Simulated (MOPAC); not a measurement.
# PM6 run of Si2H3OF2 (SMILES F[Si](F)O[SiH3])

What is the adiabatic ionisation energy of Si2H3OF2 at PM6? 

The calculation is run with MOPAC 23.2.5.

10 further runs of the same task are left out: 10 set aside as unsound or not needed.

## (1) The system as given

Si2H3OF2: 8 atoms, total charge 0, spin state doublet. As SMILES, `F[Si](F)O[SiH3]`. All atoms were displaced at random from a relaxed shape. The run starts from this shape.

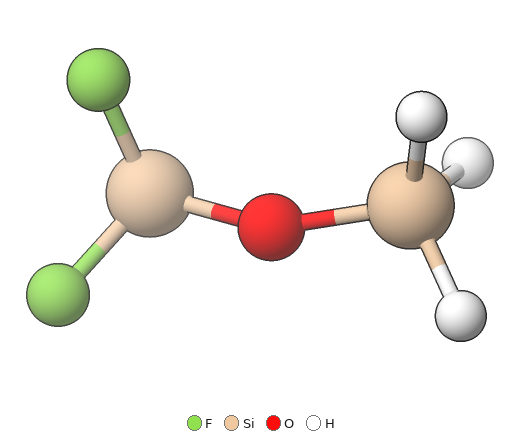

The structure, seen from a chosen angle (fluorine green, silicon light orange, oxygen red, hydrogen white).

## (2) A structure relaxation at PM6

Input file job.mop:

```
PM6 GNORM=0.02 PRECISE DISP UHF BONDS CYCLES=300 THREADS=1 AUX(PRECISION=6)
F2H3OSi2

F      0.224873    -2.117683     1.523412
Si    -0.439526    -1.734211     0.134534
F      0.097153    -2.794373    -0.927863
O      0.022092    -0.269242    -0.307132
Si     0.037006     1.370131    -0.153773
H     -1.325351     1.834406     0.194810
H      0.490926     1.937791    -1.427968
H      0.981142     1.737427     0.922885
```

On the command line:

```bash
$ mopac job.mop
```

job.out:

```text
MOPAC v23.2.5
PM6 CALCULATION RESULTS
[...]
 *  GNORM      - EXIT WHEN GRADIENT NORM DROPS BELOW 0.020
[...]
           Empirical Formula: H3 O F2 Si2  =     8 atoms
      MOLECULAR POINT GROUP   :   C1
[...]
 CYCLE:     1 TIME:   0.012 TIME LEFT:  2.00D  GRAD.:    69.956 HEAT: -242.4844
[...]
 CYCLE:    41 TIME:   0.008 TIME LEFT:  2.00D  GRAD.:     0.018 HEAT: -252.2188
[...]
     SCF FIELD WAS ACHIEVED
[...]
                              SUM =       -252.21879 KCAL/MOL = FINAL HEAT OF FORMATION
          TOTAL ENERGY            =      -1425.37660 EV
          ELECTRONIC ENERGY       =      -3273.89681 EV
          CORE-CORE REPULSION     =       1848.52022 EV
          COSMO AREA              =        137.69 SQUARE ANGSTROMS
          COSMO VOLUME            =        129.60 CUBIC ANGSTROMS
          GRADIENT NORM           =          0.01826          =       0.00646 PER ATOM
          IONIZATION POTENTIAL    =          7.874389 EV
          ALPHA SOMO LUMO (EV)    =         -7.874 -0.115
          BETA  SOMO LUMO (EV)    =        -11.427 -2.117
          NO. OF ALPHA ELECTRONS  =         16
          NO. OF BETA  ELECTRONS  =         15
          MOLECULAR WEIGHT        =        113.1909         POINT GROUP:  C1
[...]
                             CARTESIAN COORDINATES
   1    F        0.024770025    -2.396393366     1.582130900
   2   Si       -0.028726308    -1.773501408     0.173271212
   3    F       -0.098372176    -2.734227911    -1.030063115
   4    O       -0.013601015    -0.193522773    -0.031553129
   5   Si        0.002630404     1.483129175    -0.249429203
   6    H       -1.356381917     1.970762722    -0.008722635
   7    H        0.426839906     1.750083204    -1.624553721
   8    H        0.949072407     2.046933106     0.714277006
           Empirical Formula: H3 O F2 Si2  =     8 atoms
      MOLECULAR POINT GROUP   :   C1
[...]
              NET ATOMIC CHARGES AND DIPOLE CONTRIBUTIONS
  ATOM NO.   TYPE          CHARGE      No. of ELECS.   s-Pop       p-Pop       d-Pop
    1          F          -0.235053        7.2351     1.92510     5.30995
    2         Si           0.596901        3.4031     1.11858     0.82554     1.45898
    3          F          -0.235100        7.2351     1.92511     5.30999
    4          O          -0.440075        6.4401     1.60089     4.83919
    5         Si           0.378166        3.6218     1.16743     1.66179     0.79261
    6          H          -0.021856        1.0219     1.02186
    7          H          -0.021417        1.0214     1.02142
    8          H          -0.021567        1.0216     1.02157
 DIPOLE           X         Y         Z       TOTAL
 POINT-CHG.     0.034     3.212    -0.419     3.240
 HYBRID        -0.013    -1.248     0.162     1.259
 SUM            0.022     1.964    -0.256     1.981
[...]
                    (S**2)  =    0.751411
[...]
 * JOB ENDED NORMALLY *
[...]
```

Wall time 0.32 s (1 thread of Intel Xeon Platinum 8375C at 2.90GHz (Ice Lake), shared host).

Step by step:

| step | energy from the first frame kept (eV) | largest force (eV/Å) |
| --- | --- | --- |
| 0 | 0.0000 | 2.1362 |
| 2 | -0.1561 | 0.9683 |
| 4 | -0.2688 | 1.0519 |
| 6 | -0.3420 | 0.5413 |
| 8 | -0.3771 | 0.2696 |
| 10 | -0.3918 | 0.1862 |
| 12 | -0.3983 | 0.1074 |
| 14 | -0.4045 | 0.1378 |
| 16 | -0.4106 | 0.1164 |
| 18 | -0.4161 | 0.0912 |
| 20 | -0.4196 | 0.0792 |
| 22 | -0.4210 | 0.0523 |
| 24 | -0.4216 | 0.0110 |
| 26 | -0.4217 | 0.0187 |
| 28 | -0.4218 | 0.0166 |
| 30 | -0.4219 | 0.0112 |
| 32 | -0.4220 | 0.0168 |
| 34 | -0.4221 | 0.0065 |
| 36 | -0.4221 | 0.0012 |
| 38 | -0.4221 | 0.0008 |
| 40 | -0.4221 | 0.0005 |

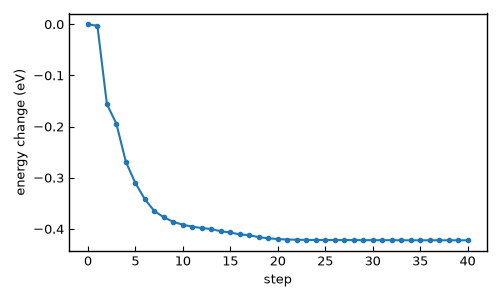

Energy along the run.

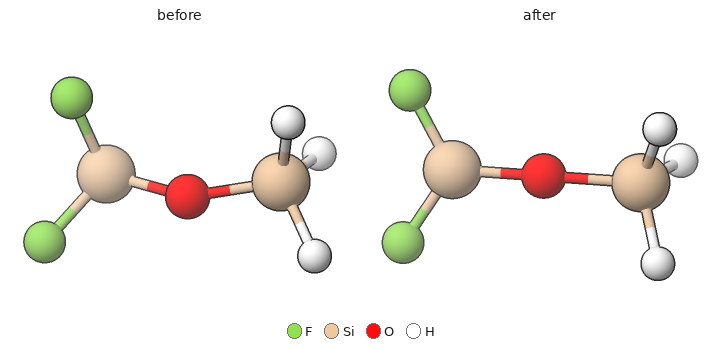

Before and after, at one scale.

After the run. Bond lengths: F1–Si2 1.541 Å, Si2–F3 1.541 Å, Si2–O4 1.593 Å, O4–Si5 1.691 Å, Si5–H6 1.464 Å, Si5–H7 1.464 Å, Si5–H8 1.464 Å. Angles: F1–Si2–F3 117.6°, F1–Si2–O4 121.2°, F3–Si2–O4 121.2°, Si2–O4–Si5 180.0°, O4–Si5–H6 107.5°, O4–Si5–H7 107.7°, O4–Si5–H8 107.7°, H6–Si5–H7 111.3°, H6–Si5–H8 111.3°, H7–Si5–H8 111.2°.

## (3) The singlet cation: a structure relaxation at PM6

Input file job.mop:

```
PM6 DISP GNORM=0.05 CYCLES=300 CHARGE=1 AUX(PRECISION=9) THREADS=1
optimise of F2H3OSi2

F      0.024770 +1    -2.396393 +1     1.582131 +1
Si    -0.028726 +1    -1.773501 +1     0.173271 +1
F     -0.098372 +1    -2.734228 +1    -1.030063 +1
O     -0.013601 +1    -0.193523 +1    -0.031553 +1
Si     0.002630 +1     1.483129 +1    -0.249429 +1
H     -1.356382 +1     1.970763 +1    -0.008723 +1
H      0.426840 +1     1.750083 +1    -1.624554 +1
H      0.949072 +1     2.046933 +1     0.714277 +1
```

On the command line:

```bash
$ mopac job.mop
```

job.out:

```text
MOPAC v23.2.5
PM6 CALCULATION RESULTS
[...]
 *  GNORM      - EXIT WHEN GRADIENT NORM DROPS BELOW 0.050
[...]
           Empirical Formula: H3 O F2 Si2  =     8 atoms
      MOLECULAR POINT GROUP   :   C1
[...]
 CYCLE:     1 TIME:   0.012 TIME LEFT:  2.00D  GRAD.:    82.281 HEAT: -73.88830
[...]
 CYCLE:    22 TIME:   0.004 TIME LEFT:  2.00D  GRAD.:     0.041 HEAT: -77.22773
[...]
     SCF FIELD WAS ACHIEVED
[...]
                              SUM =        -77.22773 KCAL/MOL = FINAL HEAT OF FORMATION
          TOTAL ENERGY            =      -1417.78827 EV
          ELECTRONIC ENERGY       =      -3273.87806 EV
          CORE-CORE REPULSION     =       1856.08980 EV
          COSMO AREA              =        138.26 SQUARE ANGSTROMS
          COSMO VOLUME            =        130.01 CUBIC ANGSTROMS
          GRADIENT NORM           =          0.04056          =       0.01434 PER ATOM
          IONIZATION POTENTIAL    =         15.212382 EV
          HOMO LUMO ENERGIES (EV) =        -15.212 -7.310
          NO. OF FILLED LEVELS    =         15
          MOLECULAR WEIGHT        =        113.1909         POINT GROUP:  C1
[...]
                             CARTESIAN COORDINATES
   1    F        0.025443071    -2.377502788     1.581938080
   2   Si       -0.030093993    -1.767099906     0.172468125
   3    F       -0.097765472    -2.716846899    -1.033953324
   4    O       -0.013984613    -0.251688827    -0.025014079
   5   Si        0.003446258     1.526106851    -0.254976856
   6    H       -1.387417519     1.906015187     0.006753969
   7    H        0.435681630     1.688133281    -1.645455492
   8    H        0.970151261     1.987240497     0.744900864
           Empirical Formula: H3 O F2 Si2  =     8 atoms
      MOLECULAR POINT GROUP   :   C1
[...]
              NET ATOMIC CHARGES AND DIPOLE CONTRIBUTIONS
  ATOM NO.   TYPE          CHARGE      No. of ELECS.   s-Pop       p-Pop       d-Pop
    1          F          -0.212425        7.2124     1.92604     5.28638
    2         Si           1.364531        2.6355     0.61997     0.81784     1.19766
    3          F          -0.212361        7.2124     1.92603     5.28633
    4          O          -0.466345        6.4663     1.60694     4.85941
    5         Si           0.600108        3.3999     1.18332     1.60984     0.60673
    6          H          -0.025122        1.0251     1.02512
    7          H          -0.024006        1.0240     1.02401
    8          H          -0.024381        1.0244     1.02438
 DIPOLE           X         Y         Z       TOTAL
 POINT-CHG.     0.020     2.247    -0.295     2.266
 HYBRID        -0.022    -1.394     0.183     1.406
 SUM           -0.002     0.853    -0.112     0.860
[...]
 * JOB ENDED NORMALLY *
[...]
```

Wall time 0.12 s (1 thread of Intel Xeon Platinum 8375C at 2.90GHz (Ice Lake), shared host).

Step by step:

| step | energy from the first frame kept (eV) | largest force (eV/Å) |
| --- | --- | --- |
| 0 | 0.0000 | 2.5801 |
| 1 | -0.1162 | 0.8044 |
| 2 | -0.1287 | 0.4193 |
| 3 | -0.1316 | 0.4190 |
| 4 | -0.1355 | 0.2099 |
| 5 | -0.1379 | 0.1862 |
| 6 | -0.1403 | 0.1452 |
| 7 | -0.1426 | 0.1011 |
| 8 | -0.1438 | 0.0475 |
| 9 | -0.1445 | 0.0410 |
| 10 | -0.1447 | 0.0225 |
| 11 | -0.1448 | 0.0127 |
| 12 | -0.1448 | 0.0079 |
| 13 | -0.1448 | 0.0055 |
| 14 | -0.1448 | 0.0045 |
| 15 | -0.1448 | 0.0026 |
| 16 | -0.1448 | 0.0015 |
| 17 | -0.1448 | 0.0016 |
| 18 | -0.1448 | 0.0014 |
| 19 | -0.1448 | 0.0018 |
| 20 | -0.1448 | 0.0012 |
| 21 | -0.1448 | 0.0010 |

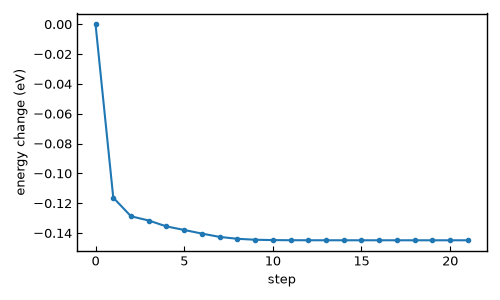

Energy along the run.

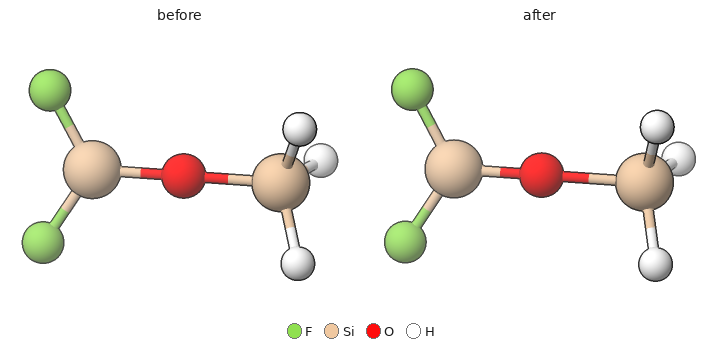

Before and after, at one scale.

After the run. Bond lengths: F1–Si2 1.537 Å, Si2–F3 1.537 Å, Si2–O4 1.528 Å, O4–Si5 1.793 Å, Si5–H6 1.465 Å, Si5–H7 1.465 Å, Si5–H8 1.465 Å. Angles: F1–Si2–F3 118.4°, F1–Si2–O4 120.8°, F3–Si2–O4 120.8°, Si2–O4–Si5 179.9°, O4–Si5–H6 103.0°, O4–Si5–H7 103.5°, O4–Si5–H8 103.4°, H6–Si5–H7 114.9°, H6–Si5–H8 115.0°, H7–Si5–H8 114.7°.

## (4) Results

At PM6:

| quantity | value |
| --- | --- |
| run 1, PM6: total energy at the end | -52.38162 Eh |
| run 1, PM6: dipole moment | 1.98 D |
| run 1, PM6: HOMO energy (over α and β) | -7.87 eV |
| run 1, PM6: LUMO energy (over α and β) | -2.12 eV |
| run 1, PM6: heat of formation | -252.2 kcal/mol |
| run 1, PM6: ⟨S²⟩ | 0.751 |
| singlet cation: total energy at the end | -52.10276 Eh |
| singlet cation: HOMO energy | -15.21 eV |
| singlet cation: LUMO energy | -7.31 eV |
| singlet cation: HOMO–LUMO gap | 7.90 eV |
| singlet cation: heat of formation | -77.2 kcal/mol |
| adiabatic ionisation energy (to the singlet cation, no zero-point term) | 7.588 eV |

What this shows: The adiabatic ionisation energy (to the singlet cation, no zero-point term) is 7.59 eV (175 kcal/mol). The optimisation (run 1, PM6) took 40 steps and changed the energy by -0.422 eV. The optimisation (singlet cation) took 21 steps and changed the energy by -0.145 eV.
